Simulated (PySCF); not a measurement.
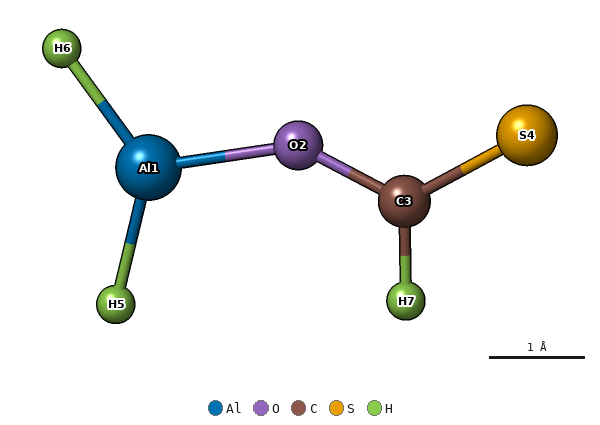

**Figure 1.** The input geometry (ball-and-stick view, seen at a tilt; atoms are numbered from 1 in the order of the input). Sticks mark near contacts. Bond lengths as drawn: Al–H 1.56 to 1.57 Å, Al–O 1.73 Å, C–H 1.09 Å, C–O 1.30 Å and C–S 1.62 Å.

**CH3AlOS: frequency calculation**

CH3AlOS, SMILES [AlH2][O]C=S, computed with HF/pcseg-1, RHF (PySCF 2.14.0).

The geometry was optimised with HF/pcseg-1 symmetrised.

Input (input.py)
```python
import numpy
from pyscf import gto, scf, symm
from pyscf.hessian import thermo

mol = gto.M(
    atom='input.xyz',
    max_memory=1860,
    spin=0,
    basis='pcseg-1',
    charge=0,
    verbose=3,
)

calc0 = scf.RHF(mol)
calc0.kernel()

energy = calc0.e_tot
print('Final energy', energy)
hess = calc0.Hessian().kernel()
modes = thermo.harmonic_analysis(mol, hess)
print('frequencies (1/cm)', numpy.round(modes['freq_wavenumber'], 1))
symm.geom.TOLERANCE = 1e-3  # for the symmetry number
th = thermo.thermo(calc0, modes['freq_au'], 298.15, 101325)
thermo.dump_thermo(mol, th)
```

File input.xyz
```
7
CH3AlOS
Al    -1.598087     1.483853     0.497047
O     -0.284266     0.389087     0.246800
C      0.176920    -0.540227    -0.535418
S      1.568441    -1.337183    -0.334848
H     -2.753968     1.441932    -0.563463
H     -1.493597     2.400858     1.754975
H     -0.465035    -0.763714    -1.382120
```

Run on 1 thread of AMD EPYC (Zen 3), 189 GiB of memory available, shared host.

Command:
```bash
OMP_NUM_THREADS=1 python input.py
```

The program's output
```
converged SCF energy = -753.858993132461
Final energy -753.8589931324607
frequencies (1/cm) [  33.9   92.8  166.8  396.4  582.8  665.4  783.1  822.8 1044.2 1094.8
 1417.7 1573.4 2074.2 2111.9 3282.6]
temperature 298.1500 [K]
pressure 101325.00 [Pa]
Rotational constants [GHz] 47.96343 1.68346 1.62638
Symmetry number 1
Zero-point energy (ZPE) 0.03678 [Eh]   96555.606 [J/mol]
                           tot       elec      trans        rot        vib
Entropy [J/mol/K]       329.518      0.000    164.877    105.885     58.757
Cv [J/mol/K]             72.417      0.000     12.472     12.472     47.473
Cp [J/mol/K]             80.731      0.000     20.786     12.472     47.473
Internal energy [J/mol]                      3718.434   3718.434 104603.769
Internal energy [Eh]   -753.81632  -753.85899
Enthalpy [J/mol]                             6197.391   3718.434 104603.769
Enthalpy [Eh]          -753.81537
Gibbs free energy [J/mol]                  -42960.543 -27851.087  87085.470
Gibbs free energy [Eh] -753.85279
```

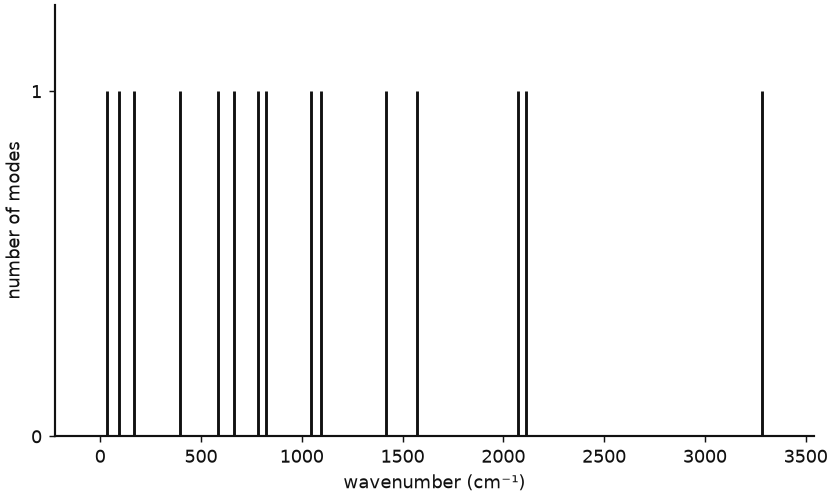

**Figure 2.** Harmonic vibrational wavenumbers from the force constants; neighbouring modes closer than 15 cm⁻¹ are counted in one stick. 15 modes from 34 to 3283 cm⁻¹, none imaginary.

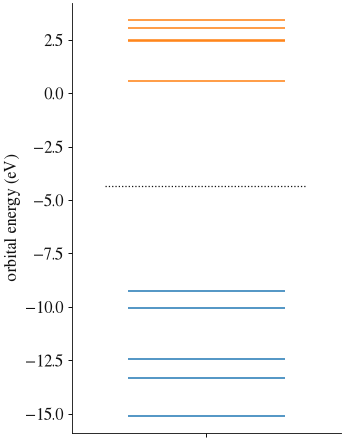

**Figure 3.** Orbital energies near the frontier; the dotted line parts filled from empty levels, and levels within 0.02 eV of each other stand side by side. Highest filled −9.24 eV, lowest empty 0.57 eV, 9.81 eV apart.

Summary

```csv
quantity,value
outcome,converged
total energy,−753.858993 hartree
basis functions,79
HOMO,−9.24 eV
LUMO,0.57 eV
zero-point energy,0.036776 hartree
dipole moment,4.71 D
"wavenumbers, lowest and highest",34 and 3283 cm⁻¹
wall time,75 s
peak memory,0.17 GiB
```
